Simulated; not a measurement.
# ZnHClO: molecular dynamics (part 1 of 5)

The run: molecular dynamics of ZnHClO. Method and program: RKS PBE0-D4/def2-SVP.

It belongs to a series of runs on one base structure; here: dynamics from the start. Figures and captions count atoms from 1; the log counts them from 0 in places.

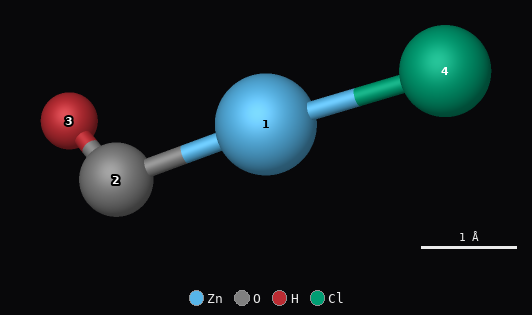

**Figure 1.** The starting structure (ball-and-stick view, seen at a tilt; atoms are numbered from 1 in the order of the input). Sticks mark near contacts. Bond lengths as drawn: Cl–Zn 2.10 Å, H–O 0.96 Å and O–Zn 1.77 Å.

### Input file
```yaml
crystal:
  periodic: [false, false, false]
  atoms:
    - { symbol: Zn, position_ang: [-0.063545, -0.019661, -0.04622] }
    - { symbol: O, position_ang: [-0.029092, -0.009001, 1.720077] }
    - { symbol: H, position_ang: [-0.853603, -0.264106, 2.145639] }
    - { symbol: Cl, position_ang: [0.03674, 0.011367, -2.142396] }
basis:
  gaussian: { orbitals: def2-SVP }
hamiltonian:
  xc: pbe0
  dispersion: d4
md:
  timestep: 0.25
  n_steps: 250
  ensemble: nve_milne
  temperature: 700.0
  initial_velocities: maxwell_boltzmann
  seed: 384567
```

Command:
```bash
dft run input.yaml --threads 1 --pin off --max-ram 2048MiB --backend cpu --events-out ev --progress --plain --runs-dir out
```

### The program's output
```
Engine: dft, aarch64-unknown-linux-gnu
Functional definition: PBE0
  parameter a = 0.25
  parameter kappa = 0.804
  parameter beta = 0.06672455060314922
  exchange = (1 - a)*pbe_x(kappa = kappa, mu = beta*pi^2/3) + a*exact_x
  correlation = pbe_c(beta = beta)
676 factors; integrals over basis functions are off by at most 3.4e-4 eV
mean field evaluation 1: about -62975.5952 eV, gradient 6.0e1 eV
mean field evaluation 2: about -62946.7363 eV, gradient 1.3e2 eV
mean field evaluation 4: about -62981.7028 eV, gradient 9.1e0 eV
mean field evaluation 8: about -62981.9075 eV, gradient 3.5e-1 eV
mean field evaluation 16: about -62981.9078 eV, gradient 7.8e-5 eV
mean field -62981.90780470 eV, -2314.5424211523 hartree, gradient 7.8e-5 eV, S^2 0.000000; 0 other end points of the search recorded, 0 dependent functions left out
the calculation of the forces begins
reference -62981.90783579 eV, -2314.5424222950 hartree; 28, 28 occupied and 40, 40 virtual orbitals, 676 factors
md step     0: t =     0.00 fs  T =   700.0 K  F+E_penalty+E_count = -62981.95655987 eV  E_kin = 0.180964 eV  conserved = -62981.77559588 eV  (28 SCF iters)
these checks for a lower state are left out or cut short: starts, cluster_reference, orbital_swaps, neighbouring_geometries, increment
676 factors; integrals over basis functions are off by at most 3.4e-4 eV
mean field -62981.90729656 eV, -2314.5424024784 hartree, gradient 1.8e-5 eV, S^2 0.000000; 0 other end points of the search recorded, 0 dependent functions left out
the calculation of the forces begins
reference -62981.90732764 eV, -2314.5424036207 hartree; 28, 28 occupied and 40, 40 virtual orbitals, 676 factors
md step     1: t =     0.25 fs  T =   698.0 K  F+E_penalty+E_count = -62981.95605169 eV  E_kin = 0.180455 eV  conserved = -62981.77559666 eV  (24 SCF iters)
[... from here on the SCF iterations and repeated set-up lines of each step are left out, up to the last step ...]
md step     2: t =     0.50 fs  T =   692.4 K  F+E_penalty+E_count = -62981.95458513 eV  E_kin = 0.178991 eV  conserved = -62981.77559396 eV  (24 SCF iters)
md step     3: t =     0.75 fs  T =   683.4 K  F+E_penalty+E_count = -62981.95225699 eV  E_kin = 0.176661 eV  conserved = -62981.77559562 eV  (24 SCF iters)
md step     4: t =     1.00 fs  T =   671.7 K  F+E_penalty+E_count = -62981.94924344 eV  E_kin = 0.173649 eV  conserved = -62981.77559428 eV  (24 SCF iters)
md step     5: t =     1.25 fs  T =   658.3 K  F+E_penalty+E_count = -62981.94577777 eV  E_kin = 0.170184 eV  conserved = -62981.77559406 eV  (24 SCF iters)
md step     6: t =     1.50 fs  T =   644.2 K  F+E_penalty+E_count = -62981.94212233 eV  E_kin = 0.166527 eV  conserved = -62981.77559534 eV  (24 SCF iters)
md step     7: t =     1.75 fs  T =   630.3 K  F+E_penalty+E_count = -62981.93853818 eV  E_kin = 0.162944 eV  conserved = -62981.77559456 eV  (22 SCF iters)
md step     8: t =     2.00 fs  T =   617.6 K  F+E_penalty+E_count = -62981.93525893 eV  E_kin = 0.159664 eV  conserved = -62981.77559445 eV  (24 SCF iters)
md step     9: t =     2.25 fs  T =   606.8 K  F+E_penalty+E_count = -62981.93246686 eV  E_kin = 0.156872 eV  conserved = -62981.77559486 eV  (24 SCF iters)
md step    10: t =     2.50 fs  T =   598.3 K  F+E_penalty+E_count = -62981.93027396 eV  E_kin = 0.154679 eV  conserved = -62981.77559484 eV  (24 SCF iters)
md step    11: t =     2.75 fs  T =   592.3 K  F+E_penalty+E_count = -62981.92871299 eV  E_kin = 0.153118 eV  conserved = -62981.77559483 eV  (24 SCF iters)
md step    12: t =     3.00 fs  T =   588.5 K  F+E_penalty+E_count = -62981.92773337 eV  E_kin = 0.152139 eV  conserved = -62981.77559424 eV  (24 SCF iters)
md step    13: t =     3.25 fs  T =   586.5 K  F+E_penalty+E_count = -62981.92720476 eV  E_kin = 0.151610 eV  conserved = -62981.77559505 eV  (24 SCF iters)
md step    14: t =     3.50 fs  T =   585.4 K  F+E_penalty+E_count = -62981.92693130 eV  E_kin = 0.151336 eV  conserved = -62981.77559512 eV  (24 SCF iters)
md step    15: t =     3.75 fs  T =   584.4 K  F+E_penalty+E_count = -62981.92667062 eV  E_kin = 0.151077 eV  conserved = -62981.77559365 eV  (24 SCF iters)
md step    16: t =     4.00 fs  T =   582.4 K  F+E_penalty+E_count = -62981.92615951 eV  E_kin = 0.150564 eV  conserved = -62981.77559518 eV  (23 SCF iters)
md step    17: t =     4.25 fs  T =   578.5 K  F+E_penalty+E_count = -62981.92514604 eV  E_kin = 0.149551 eV  conserved = -62981.77559530 eV  (23 SCF iters)
md step    18: t =     4.50 fs  T =   571.8 K  F+E_penalty+E_count = -62981.92342171 eV  E_kin = 0.147828 eV  conserved = -62981.77559329 eV  (24 SCF iters)
md step    19: t =     4.75 fs  T =   561.9 K  F+E_penalty+E_count = -62981.92085188 eV  E_kin = 0.145257 eV  conserved = -62981.77559518 eV  (24 SCF iters)
md step    20: t =     5.00 fs  T =   548.5 K  F+E_penalty+E_count = -62981.91740050 eV  E_kin = 0.141805 eV  conserved = -62981.77559530 eV  (24 SCF iters)
md step    21: t =     5.25 fs  T =   532.1 K  F+E_penalty+E_count = -62981.91314245 eV  E_kin = 0.137549 eV  conserved = -62981.77559327 eV  (24 SCF iters)
md step    22: t =     5.50 fs  T =   513.2 K  F+E_penalty+E_count = -62981.90826133 eV  E_kin = 0.132666 eV  conserved = -62981.77559514 eV  (24 SCF iters)
md step    23: t =     5.75 fs  T =   492.9 K  F+E_penalty+E_count = -62981.90302896 eV  E_kin = 0.127434 eV  conserved = -62981.77559531 eV  (26 SCF iters)
md step    24: t =     6.00 fs  T =   472.6 K  F+E_penalty+E_count = -62981.89776885 eV  E_kin = 0.122175 eV  conserved = -62981.77559375 eV  (24 SCF iters)
md step    25: t =     6.25 fs  T =   453.4 K  F+E_penalty+E_count = -62981.89280866 eV  E_kin = 0.117214 eV  conserved = -62981.77559513 eV  (24 SCF iters)
md step    26: t =     6.50 fs  T =   436.5 K  F+E_penalty+E_count = -62981.88842672 eV  E_kin = 0.112831 eV  conserved = -62981.77559522 eV  (24 SCF iters)
md step    27: t =     6.75 fs  T =   422.5 K  F+E_penalty+E_count = -62981.88480644 eV  E_kin = 0.109212 eV  conserved = -62981.77559441 eV  (24 SCF iters)
md step    28: t =     7.00 fs  T =   411.6 K  F+E_penalty+E_count = -62981.88200705 eV  E_kin = 0.106412 eV  conserved = -62981.77559491 eV  (24 SCF iters)
md step    29: t =     7.25 fs  T =   403.7 K  F+E_penalty+E_count = -62981.87995377 eV  E_kin = 0.104359 eV  conserved = -62981.77559489 eV  (24 SCF iters)
md step    30: t =     7.50 fs  T =   397.9 K  F+E_penalty+E_count = -62981.87845492 eV  E_kin = 0.102860 eV  conserved = -62981.77559486 eV  (24 SCF iters)
md step    31: t =     7.75 fs  T =   393.2 K  F+E_penalty+E_count = -62981.87723927 eV  E_kin = 0.101645 eV  conserved = -62981.77559447 eV  (24 SCF iters)
md step    32: t =     8.00 fs  T =   388.4 K  F+E_penalty+E_count = -62981.87600395 eV  E_kin = 0.100409 eV  conserved = -62981.77559452 eV  (24 SCF iters)
md step    33: t =     8.25 fs  T =   382.5 K  F+E_penalty+E_count = -62981.87446680 eV  E_kin = 0.098872 eV  conserved = -62981.77559515 eV  (24 SCF iters)
md step    34: t =     8.50 fs  T =   374.5 K  F+E_penalty+E_count = -62981.87241212 eV  E_kin = 0.096818 eV  conserved = -62981.77559425 eV  (24 SCF iters)
md step    35: t =     8.75 fs  T =   364.1 K  F+E_penalty+E_count = -62981.86972016 eV  E_kin = 0.094126 eV  conserved = -62981.77559427 eV  (24 SCF iters)
md step    36: t =     9.00 fs  T =   351.2 K  F+E_penalty+E_count = -62981.86638115 eV  E_kin = 0.090786 eV  conserved = -62981.77559520 eV  (24 SCF iters)
md step    37: t =     9.25 fs  T =   336.1 K  F+E_penalty+E_count = -62981.86249084 eV  E_kin = 0.086897 eV  conserved = -62981.77559427 eV  (24 SCF iters)
md step    38: t =     9.50 fs  T =   319.7 K  F+E_penalty+E_count = -62981.85823213 eV  E_kin = 0.082638 eV  conserved = -62981.77559436 eV  (24 SCF iters)
md step    39: t =     9.75 fs  T =   302.7 K  F+E_penalty+E_count = -62981.85384671 eV  E_kin = 0.078252 eV  conserved = -62981.77559511 eV  (24 SCF iters)
md step    40: t =    10.00 fs  T =   286.3 K  F+E_penalty+E_count = -62981.84960092 eV  E_kin = 0.074006 eV  conserved = -62981.77559453 eV  (24 SCF iters)
md step    41: t =    10.25 fs  T =   271.4 K  F+E_penalty+E_count = -62981.84575280 eV  E_kin = 0.070158 eV  conserved = -62981.77559461 eV  (24 SCF iters)
md step    42: t =    10.50 fs  T =   258.9 K  F+E_penalty+E_count = -62981.84252100 eV  E_kin = 0.066926 eV  conserved = -62981.77559476 eV  (24 SCF iters)
md step    43: t =    10.75 fs  T =   249.4 K  F+E_penalty+E_count = -62981.84005954 eV  E_kin = 0.064465 eV  conserved = -62981.77559479 eV  (23 SCF iters)
md step    44: t =    11.00 fs  T =   243.1 K  F+E_penalty+E_count = -62981.83844197 eV  E_kin = 0.062847 eV  conserved = -62981.77559481 eV  (24 SCF iters)
md step    45: t =    11.25 fs  T =   240.1 K  F+E_penalty+E_count = -62981.83765272 eV  E_kin = 0.062058 eV  conserved = -62981.77559429 eV  (26 SCF iters)
md step    46: t =    11.50 fs  T =   239.8 K  F+E_penalty+E_count = -62981.83758756 eV  E_kin = 0.061993 eV  conserved = -62981.77559500 eV  (24 SCF iters)
md step    47: t =    11.75 fs  T =   241.6 K  F+E_penalty+E_count = -62981.83806596 eV  E_kin = 0.062471 eV  conserved = -62981.77559503 eV  (24 SCF iters)
md step    48: t =    12.00 fs  T =   244.7 K  F+E_penalty+E_count = -62981.83884887 eV  E_kin = 0.063255 eV  conserved = -62981.77559388 eV  (24 SCF iters)
md step    49: t =    12.25 fs  T =   247.8 K  F+E_penalty+E_count = -62981.83966645 eV  E_kin = 0.064071 eV  conserved = -62981.77559523 eV  (24 SCF iters)
md step    50: t =    12.50 fs  T =   250.1 K  F+E_penalty+E_count = -62981.84025157 eV  E_kin = 0.064656 eV  conserved = -62981.77559518 eV  (24 SCF iters)
md step    51: t =    12.75 fs  T =   250.6 K  F+E_penalty+E_count = -62981.84037446 eV  E_kin = 0.064781 eV  conserved = -62981.77559367 eV  (24 SCF iters)
md step    52: t =    13.00 fs  T =   248.7 K  F+E_penalty+E_count = -62981.83987761 eV  E_kin = 0.064282 eV  conserved = -62981.77559534 eV  (24 SCF iters)
md step    53: t =    13.25 fs  T =   244.1 K  F+E_penalty+E_count = -62981.83870345 eV  E_kin = 0.063108 eV  conserved = -62981.77559518 eV  (24 SCF iters)
md step    54: t =    13.50 fs  T =   237.2 K  F+E_penalty+E_count = -62981.83691009 eV  E_kin = 0.061316 eV  conserved = -62981.77559380 eV  (24 SCF iters)
md step    55: t =    13.75 fs  T =   228.5 K  F+E_penalty+E_count = -62981.83467162 eV  E_kin = 0.059076 eV  conserved = -62981.77559534 eV  (24 SCF iters)
md step    56: t =    14.00 fs  T =   219.2 K  F+E_penalty+E_count = -62981.83225799 eV  E_kin = 0.056663 eV  conserved = -62981.77559525 eV  (24 SCF iters)
md step    57: t =    14.25 fs  T =   210.4 K  F+E_penalty+E_count = -62981.82999757 eV  E_kin = 0.054403 eV  conserved = -62981.77559441 eV  (24 SCF iters)
md step    58: t =    14.50 fs  T =   203.6 K  F+E_penalty+E_count = -62981.82822675 eV  E_kin = 0.052631 eV  conserved = -62981.77559530 eV  (24 SCF iters)
md step    59: t =    14.75 fs  T =   199.7 K  F+E_penalty+E_count = -62981.82723198 eV  E_kin = 0.051637 eV  conserved = -62981.77559528 eV  (21 SCF iters)
md step    60: t =    15.00 fs  T =   199.6 K  F+E_penalty+E_count = -62981.82720000 eV  E_kin = 0.051605 eV  conserved = -62981.77559521 eV  (19 SCF iters)
md step    61: t =    15.25 fs  T =   203.4 K  F+E_penalty+E_count = -62981.82818454 eV  E_kin = 0.052590 eV  conserved = -62981.77559503 eV  (19 SCF iters)
md step    62: t =    15.50 fs  T =   210.8 K  F+E_penalty+E_count = -62981.83009415 eV  E_kin = 0.054499 eV  conserved = -62981.77559505 eV  (24 SCF iters)
md step    63: t =    15.75 fs  T =   220.9 K  F+E_penalty+E_count = -62981.83270951 eV  E_kin = 0.057114 eV  conserved = -62981.77559571 eV  (24 SCF iters)
md step    64: t =    16.00 fs  T =   232.6 K  F+E_penalty+E_count = -62981.83572277 eV  E_kin = 0.060128 eV  conserved = -62981.77559446 eV  (23 SCF iters)
md step    65: t =    16.25 fs  T =   244.4 K  F+E_penalty+E_count = -62981.83878886 eV  E_kin = 0.063194 eV  conserved = -62981.77559456 eV  (24 SCF iters)
md step    66: t =    16.50 fs  T =   255.2 K  F+E_penalty+E_count = -62981.84158285 eV  E_kin = 0.065987 eV  conserved = -62981.77559588 eV  (24 SCF iters)
md step    67: t =    16.75 fs  T =   264.0 K  F+E_penalty+E_count = -62981.84384902 eV  E_kin = 0.068255 eV  conserved = -62981.77559402 eV  (25 SCF iters)
md step    68: t =    17.00 fs  T =   270.2 K  F+E_penalty+E_count = -62981.84543397 eV  E_kin = 0.069840 eV  conserved = -62981.77559428 eV  (25 SCF iters)
md step    69: t =    17.25 fs  T =   273.5 K  F+E_penalty+E_count = -62981.84630251 eV  E_kin = 0.070707 eV  conserved = -62981.77559594 eV  (24 SCF iters)
md step    70: t =    17.50 fs  T =   274.4 K  F+E_penalty+E_count = -62981.84653392 eV  E_kin = 0.070940 eV  conserved = -62981.77559401 eV  (25 SCF iters)
md step    71: t =    17.75 fs  T =   273.5 K  F+E_penalty+E_count = -62981.84630319 eV  E_kin = 0.070709 eV  conserved = -62981.77559433 eV  (25 SCF iters)
md step    72: t =    18.00 fs  T =   271.8 K  F+E_penalty+E_count = -62981.84585174 eV  E_kin = 0.070256 eV  conserved = -62981.77559587 eV  (25 SCF iters)
md step    73: t =    18.25 fs  T =   270.2 K  F+E_penalty+E_count = -62981.84545212 eV  E_kin = 0.069858 eV  conserved = -62981.77559430 eV  (25 SCF iters)
md step    74: t =    18.50 fs  T =   269.9 K  F+E_penalty+E_count = -62981.84537395 eV  E_kin = 0.069779 eV  conserved = -62981.77559450 eV  (25 SCF iters)
md step    75: t =    18.75 fs  T =   271.8 K  F+E_penalty+E_count = -62981.84585165 eV  E_kin = 0.070256 eV  conserved = -62981.77559556 eV  (24 SCF iters)
md step    76: t =    19.00 fs  T =   276.4 K  F+E_penalty+E_count = -62981.84705831 eV  E_kin = 0.071464 eV  conserved = -62981.77559467 eV  (23 SCF iters)
md step    77: t =    19.25 fs  T =   284.3 K  F+E_penalty+E_count = -62981.84908939 eV  E_kin = 0.073495 eV  conserved = -62981.77559466 eV  (23 SCF iters)
md step    78: t =    19.50 fs  T =   295.4 K  F+E_penalty+E_count = -62981.85195280 eV  E_kin = 0.076358 eV  conserved = -62981.77559505 eV  (23 SCF iters)
md step    79: t =    19.75 fs  T =   309.4 K  F+E_penalty+E_count = -62981.85556848 eV  E_kin = 0.079973 eV  conserved = -62981.77559499 eV  (23 SCF iters)
md step    80: t =    20.00 fs  T =   325.6 K  F+E_penalty+E_count = -62981.85977893 eV  E_kin = 0.084184 eV  conserved = -62981.77559473 eV  (24 SCF iters)
md step    81: t =    20.25 fs  T =   343.4 K  F+E_penalty+E_count = -62981.86436519 eV  E_kin = 0.088771 eV  conserved = -62981.77559441 eV  (24 SCF iters)
md step    82: t =    20.50 fs  T =   361.6 K  F+E_penalty+E_count = -62981.86907137 eV  E_kin = 0.093476 eV  conserved = -62981.77559499 eV  (24 SCF iters)
md step    83: t =    20.75 fs  T =   379.2 K  F+E_penalty+E_count = -62981.87363530 eV  E_kin = 0.098041 eV  conserved = -62981.77559451 eV  (24 SCF iters)
md step    84: t =    21.00 fs  T =   395.4 K  F+E_penalty+E_count = -62981.87781972 eV  E_kin = 0.102226 eV  conserved = -62981.77559388 eV  (24 SCF iters)
md step    85: t =    21.25 fs  T =   409.4 K  F+E_penalty+E_count = -62981.88144424 eV  E_kin = 0.105849 eV  conserved = -62981.77559506 eV  (24 SCF iters)
md step    86: t =    21.50 fs  T =   420.9 K  F+E_penalty+E_count = -62981.88441187 eV  E_kin = 0.108817 eV  conserved = -62981.77559449 eV  (24 SCF iters)
md step    87: t =    21.75 fs  T =   429.9 K  F+E_penalty+E_count = -62981.88672523 eV  E_kin = 0.111131 eV  conserved = -62981.77559382 eV  (24 SCF iters)
md step    88: t =    22.00 fs  T =   436.7 K  F+E_penalty+E_count = -62981.88848980 eV  E_kin = 0.112895 eV  conserved = -62981.77559503 eV  (23 SCF iters)
md step    89: t =    22.25 fs  T =   442.2 K  F+E_penalty+E_count = -62981.88990004 eV  E_kin = 0.114306 eV  conserved = -62981.77559451 eV  (26 SCF iters)
md step    90: t =    22.50 fs  T =   447.2 K  F+E_penalty+E_count = -62981.89121011 eV  E_kin = 0.115616 eV  conserved = -62981.77559417 eV  (24 SCF iters)
md step    91: t =    22.75 fs  T =   453.0 K  F+E_penalty+E_count = -62981.89269238 eV  E_kin = 0.117097 eV  conserved = -62981.77559494 eV  (24 SCF iters)
md step    92: t =    23.00 fs  T =   460.3 K  F+E_penalty+E_count = -62981.89458814 eV  E_kin = 0.118994 eV  conserved = -62981.77559453 eV  (24 SCF iters)
md step    93: t =    23.25 fs  T =   469.9 K  F+E_penalty+E_count = -62981.89706349 eV  E_kin = 0.121469 eV  conserved = -62981.77559471 eV  (24 SCF iters)
md step    94: t =    23.50 fs  T =   481.9 K  F+E_penalty+E_count = -62981.90017662 eV  E_kin = 0.124582 eV  conserved = -62981.77559465 eV  (24 SCF iters)
md step    95: t =    23.75 fs  T =   496.2 K  F+E_penalty+E_count = -62981.90386267 eV  E_kin = 0.128268 eV  conserved = -62981.77559444 eV  (24 SCF iters)
md step    96: t =    24.00 fs  T =   511.9 K  F+E_penalty+E_count = -62981.90794316 eV  E_kin = 0.132348 eV  conserved = -62981.77559514 eV  (23 SCF iters)
md step    97: t =    24.25 fs  T =   528.2 K  F+E_penalty+E_count = -62981.91215491 eV  E_kin = 0.136561 eV  conserved = -62981.77559421 eV  (24 SCF iters)
md step    98: t =    24.50 fs  T =   543.9 K  F+E_penalty+E_count = -62981.91619177 eV  E_kin = 0.140598 eV  conserved = -62981.77559418 eV  (24 SCF iters)
md step    99: t =    24.75 fs  T =   557.6 K  F+E_penalty+E_count = -62981.91975385 eV  E_kin = 0.144159 eV  conserved = -62981.77559529 eV  (24 SCF iters)
md step   100: t =    25.00 fs  T =   568.6 K  F+E_penalty+E_count = -62981.92259204 eV  E_kin = 0.146998 eV  conserved = -62981.77559390 eV  (24 SCF iters)
md step   101: t =    25.25 fs  T =   576.2 K  F+E_penalty+E_count = -62981.92454119 eV  E_kin = 0.148947 eV  conserved = -62981.77559402 eV  (24 SCF iters)
md step   102: t =    25.50 fs  T =   580.0 K  F+E_penalty+E_count = -62981.92553899 eV  E_kin = 0.149944 eV  conserved = -62981.77559528 eV  (24 SCF iters)
md step   103: t =    25.75 fs  T =   580.4 K  F+E_penalty+E_count = -62981.92562794 eV  E_kin = 0.150034 eV  conserved = -62981.77559395 eV  (25 SCF iters)
md step   104: t =    26.00 fs  T =   577.7 K  F+E_penalty+E_count = -62981.92494388 eV  E_kin = 0.149350 eV  conserved = -62981.77559407 eV  (24 SCF iters)
md step   105: t =    26.25 fs  T =   572.9 K  F+E_penalty+E_count = -62981.92369334 eV  E_kin = 0.148098 eV  conserved = -62981.77559511 eV  (24 SCF iters)
md step   106: t =    26.50 fs  T =   566.8 K  F+E_penalty+E_count = -62981.92212434 eV  E_kin = 0.146530 eV  conserved = -62981.77559431 eV  (24 SCF iters)
md step   107: t =    26.75 fs  T =   560.5 K  F+E_penalty+E_count = -62981.92049697 eV  E_kin = 0.144903 eV  conserved = -62981.77559421 eV  (24 SCF iters)
md step   108: t =    27.00 fs  T =   554.9 K  F+E_penalty+E_count = -62981.91905335 eV  E_kin = 0.143459 eV  conserved = -62981.77559472 eV  (24 SCF iters)
md step   109: t =    27.25 fs  T =   550.8 K  F+E_penalty+E_count = -62981.91799204 eV  E_kin = 0.142397 eV  conserved = -62981.77559479 eV  (24 SCF iters)
md step   110: t =    27.50 fs  T =   548.7 K  F+E_penalty+E_count = -62981.91745047 eV  E_kin = 0.141856 eV  conserved = -62981.77559432 eV  (24 SCF iters)
md step   111: t =    27.75 fs  T =   548.9 K  F+E_penalty+E_count = -62981.91749100 eV  E_kin = 0.141897 eV  conserved = -62981.77559415 eV  (26 SCF iters)
md step   112: t =    28.00 fs  T =   551.2 K  F+E_penalty+E_count = -62981.91809530 eV  E_kin = 0.142500 eV  conserved = -62981.77559526 eV  (24 SCF iters)
md step   113: t =    28.25 fs  T =   555.4 K  F+E_penalty+E_count = -62981.91916794 eV  E_kin = 0.143574 eV  conserved = -62981.77559437 eV  (24 SCF iters)
md step   114: t =    28.50 fs  T =   560.7 K  F+E_penalty+E_count = -62981.92054387 eV  E_kin = 0.144950 eV  conserved = -62981.77559352 eV  (24 SCF iters)
md step   115: t =    28.75 fs  T =   566.3 K  F+E_penalty+E_count = -62981.92200362 eV  E_kin = 0.146408 eV  conserved = -62981.77559561 eV  (24 SCF iters)
md step   116: t =    29.00 fs  T =   571.3 K  F+E_penalty+E_count = -62981.92329593 eV  E_kin = 0.147702 eV  conserved = -62981.77559435 eV  (22 SCF iters)
md step   117: t =    29.25 fs  T =   574.7 K  F+E_penalty+E_count = -62981.92416167 eV  E_kin = 0.148569 eV  conserved = -62981.77559298 eV  (24 SCF iters)
md step   118: t =    29.50 fs  T =   575.5 K  F+E_penalty+E_count = -62981.92436175 eV  E_kin = 0.148766 eV  conserved = -62981.77559577 eV  (24 SCF iters)
md step   119: t =    29.75 fs  T =   572.9 K  F+E_penalty+E_count = -62981.92370554 eV  E_kin = 0.148111 eV  conserved = -62981.77559427 eV  (24 SCF iters)
md step   120: t =    30.00 fs  T =   566.6 K  F+E_penalty+E_count = -62981.92207403 eV  E_kin = 0.146481 eV  conserved = -62981.77559265 eV  (24 SCF iters)
md step   121: t =    30.25 fs  T =   556.4 K  F+E_penalty+E_count = -62981.91943741 eV  E_kin = 0.143842 eV  conserved = -62981.77559578 eV  (24 SCF iters)
md step   122: t =    30.50 fs  T =   542.6 K  F+E_penalty+E_count = -62981.91586207 eV  E_kin = 0.140268 eV  conserved = -62981.77559425 eV  (24 SCF iters)
```

Run time: the PBE0-D4/def2-SVP dynamics run behind this (4 atoms in its input) took 9 min on one thread of Arm Neoverse V1, with a peak memory of 0.13 GiB. The host was shared, and the program was a development build.
